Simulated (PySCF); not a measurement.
EPR calculation of VH12O6 (charge +2)

The run: EPR calculation of VH12O6, charge +2, multiplicity 4. Method and program: UKS PBE, IGLO-III on O, def2-TZVP-core on V, pcH-1 on H, non-relativistic, mean-field spin-orbit, GIAO (PySCF 2.14.0).

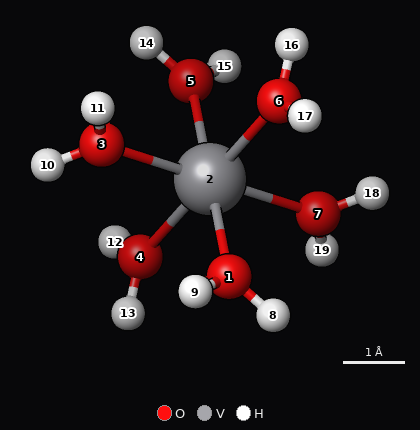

**Figure 1.** The structure as given in the input (ball-and-stick view, seen at a tilt; atoms are numbered from 1 in the order of the input). Sticks mark near contacts. Bond lengths as drawn: H–O 0.97 Å and O–V 2.13 to 2.14 Å.

The input
```
{"job": {"kind": "epr", "xc": "PBE"}, "charge": 2, "multiplicity": 4}
O      0.573569    -1.923139     0.736171
V     -0.004774    -0.000879     0.002173
O     -1.133333     0.374281     1.778340
O     -1.737639    -0.850232    -0.909990
O     -0.577298     1.927903    -0.724054
O      1.724841     0.850762     0.923989
O      1.124491    -0.371967    -1.774752
H      1.124169    -2.567825     0.270177
H      0.324954    -2.327866     1.578720
H     -2.057511     0.135145     1.934564
H     -0.803502     0.756936     2.603210
H     -2.406714    -0.376188    -1.423023
H     -2.005473    -1.779505    -0.897127
H     -1.134618     2.568421    -0.260744
H     -0.330804     2.330940    -1.567921
H      1.994992     1.779095     0.898722
H      2.400118     0.378733     1.430606
H      2.049202    -0.135265    -1.931784
H      0.792958    -0.757409    -2.597603
```

The first line tells a small driver script what to run in PySCF; the rest is the geometry in Å.

Run on 1 CPU thread, shared host.

Command:
```bash
OMP_NUM_THREADS=1 python <driver script> task.json out
```

What the program printed
```
UKS, coarse grid
  cycle   1  E = -1401.14112276  |g| = 1.34e+00
  cycle   2  E = -1396.68001128  |g| = 3.04e+00
  cycle   3  E = -1398.66242326  |g| = 3.27e+00
  cycle   4  E = -1401.34648450  |g| = 9.45e-01
  cycle   5  E = -1401.65973798  |g| = 2.03e-01
  cycle   6  E = -1401.67639815  |g| = 5.65e-02
  cycle   7  E = -1401.67706201  |g| = 3.17e-02
  cycle   8  E = -1401.67737538  |g| = 7.20e-03
  cycle   9  E = -1401.67739456  |g| = 1.02e-03
  cycle  10  E = -1401.67739340  |g| = 7.53e-04
UKS, final grid
  cycle   1  E = -1401.67740942  |g| = 1.44e-03
  cycle   2  E = -1401.67740744  |g| = 2.89e-03
  cycle   3  E = -1401.67741006  |g| = 1.21e-04
  cycle   4  E = -1401.67741007  |g| = 9.43e-05
  cycle   5  E = -1401.67741007  |g| = 7.81e-06
E = -1401.67741007 Eh   <S^2> = 3.7541 (exact 3.7500)
g shifts (ppm)      1          2          3
  rmc          -471       -471       -471
  gc             30         30         31
  oz_so      -18263     -18250     -18151
  total      -18704     -18692     -18592
hyperfine (MHz)  atom isotope    a_iso     a_fc   dipolar eigenvalues
    0   17O       5.82       5.86     -1.46      0.10      1.37
    1   51V    -166.70    -157.97     -0.40      0.07      0.34
    2   17O       5.78       5.82     -1.45      0.09      1.36
    3   17O       5.88       5.92     -1.47      0.10      1.37
    4   17O       5.80       5.84     -1.46      0.10      1.36
    5   17O       5.84       5.87     -1.46      0.09      1.37
    6   17O       5.80       5.83     -1.45      0.09      1.36
    7    1H       2.54       2.53     -3.47     -3.24      6.71
    8    1H       2.37       2.36     -3.44     -3.20      6.65
    9    1H       2.47       2.47     -3.46     -3.23      6.68
   10    1H       2.43       2.42     -3.45     -3.22      6.67
   11    1H       2.53       2.52     -3.47     -3.24      6.71
   12    1H       2.46       2.45     -3.46     -3.22      6.68
   13    1H       2.48       2.48     -3.46     -3.24      6.70
   14    1H       2.36       2.35     -3.44     -3.20      6.64
   15    1H       2.42       2.41     -3.46     -3.22      6.68
   16    1H       2.46       2.45     -3.46     -3.22      6.68
   17    1H       2.47       2.46     -3.45     -3.22      6.67
   18    1H       2.47       2.46     -3.46     -3.23      6.69
zero-field splitting (cm-1)  D = 0.0172  E = 0.0034  (spin-spin 0.0064, spin-orbit 0.0108)
```

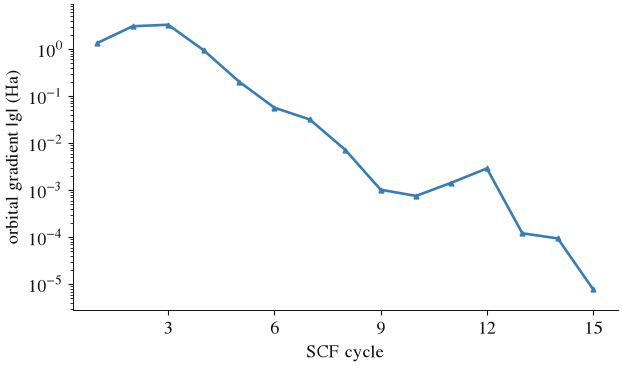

**Figure 2.** Convergence of the self-consistent field: orbital gradient |g| against the SCF cycle. All cycles printed in the log are drawn one after another.

Key numbers

```csv
quantity,value
outcome,converged
total energy,−1401.677410 hartree
⟨S²⟩,3.754
isotropic g,1.9837
wall time,79 s
peak memory,1.7 GiB
```

Notes

DFT tends to underestimate g shifts of metal centres. The electronic state found may not be the lowest one.

Hardware used: one thread of Arm Neoverse V1. The machine was shared with other jobs.
